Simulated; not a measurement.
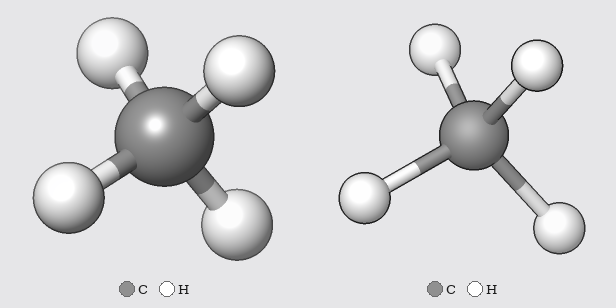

The same structure drawn twice, from different directions.

The geometry was computed by an optimisation with PBE0-D4/def2-TZVP.

Give the formula.

CH4, 5 atoms: 1 carbon and 4 hydrogen.

What is the point group of this geometry?

Td.

How many atoms are distinct by symmetry?

2: 1 C, 4 H.

Count the bonded pairs by element.

4 C–H. Sticks follow a distance rule.

The parts below concern this one geometry. Atoms keep their numbers from picture to picture.

### Vibrations

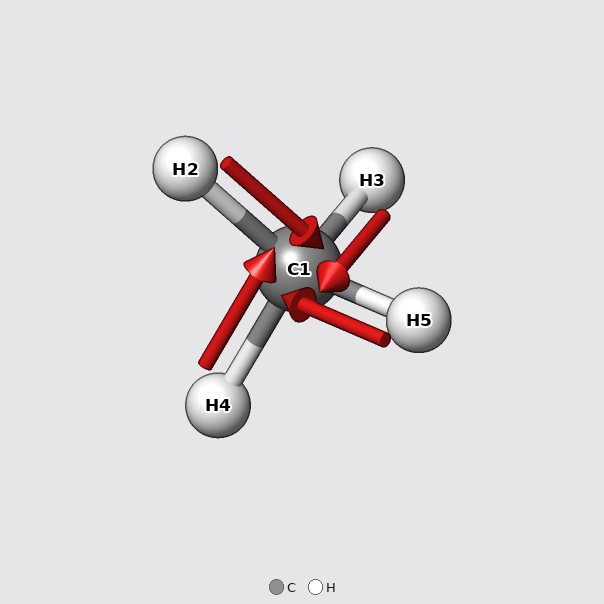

The arrows show one normal mode. Harmonic vibrations computed with RKS PBE0-D4/def2-TZVP at a stationary point of the same level.

What kind of motion is it?

Mostly in-phase stretching of 4 C–H bonds.

At what wavenumber does it lie?

3047 cm⁻¹; it is mode 6 of 9 counted from the lowest.

### Electronic properties

Level of theory: RKS PBE0-D4/def2-TZVPP.

Estimate the HOMO energy (Kohn–Sham orbital).

−10.98 eV.

Estimate the LUMO energy (Kohn–Sham orbital).

1.70 eV.

### Thermal motion

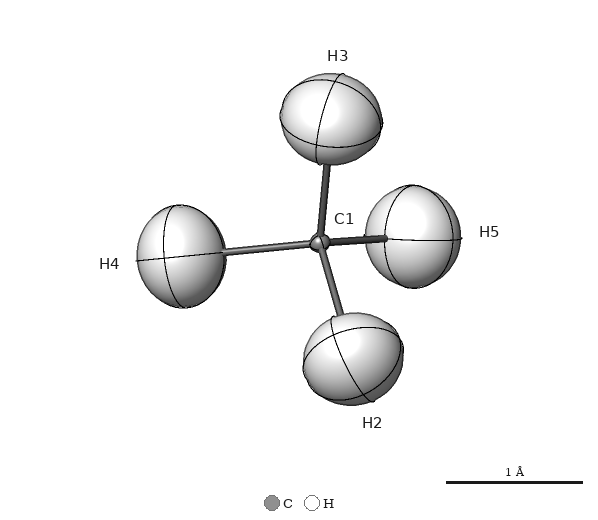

Displacement ellipsoids at the 50 % level, enlarged 3 times, from the internal vibrations of the free molecule (harmonic, no overall translation or rotation; no half-axis is drawn under 0.075 Å). Vibrations computed with RKS PBE0-D4/def2-TZVP. Temperature: 100 K.

List U_eq and the three principal root-mean-square amplitudes for each kind of atom.

| atom | U_eq (Å²) | rms amplitudes (Å) |
| --- | --- | --- |
| C1 | 0.00021 | 0.014, 0.014, 0.014 |
| H2, H3, H4, H5 | 0.0061 | 0.071, 0.081, 0.081 |

### Charges

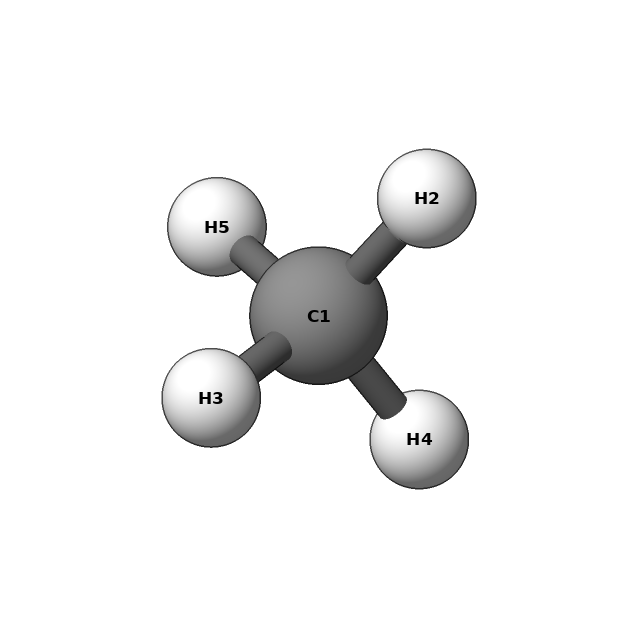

The questions are on Mulliken charges. Properties computed with RKS PBE0-D4/def2-TZVP.

Give the Mulliken charges atom by atom.

```csv
atom,value (e)
C1,−0.53
H2,0.13
H3,0.13
H4,0.13
H5,0.13
```

Mulliken values depend strongly on the basis set and can even reverse the polarity of a bond.

Wall times with 5 atoms in the input: PBE0-D4/def2-TZVPP, 0.5 s; PBE0-D4/def2-TZVP relaxation, 1.4 s; PBE0-D4/def2-TZVP vibrational analysis, 8.6 s. They ran on 8 threads of Intel Xeon at 2.5 GHz. Launch command: `dft run in.yaml --threads 8 --pin off --events-out ev --progress --plain --max-ram 19148MiB`. Each time covers all that its run computed. The hosts were shared, so the times are rough. The program was a development build.
